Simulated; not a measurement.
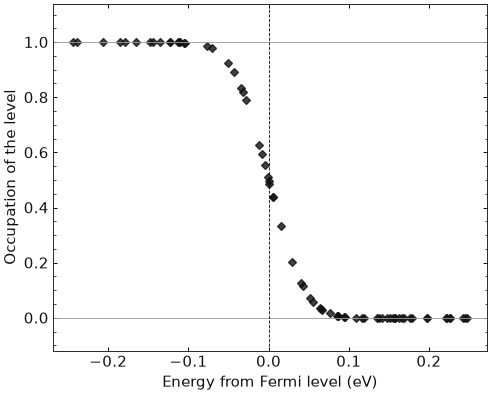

Occupations of the one-electron levels of the k mesh against their energy, from a run on DyRh, space group Pm-3m (No. 221), 2 atoms in the cell, with the program.

Name the smearing function and its width.

Gaussian smearing with a width of 0.05 eV. The occupations stay between 0 and 1 and die off fast, as an error function; the slope at the Fermi level is 1/(√π × width).

The run behind this (2 atoms in its input) needed 28 s on 4 threads of Arm Neoverse V1, with a peak memory of 0.99 GiB. The host was shared with other jobs. The program was a development build.
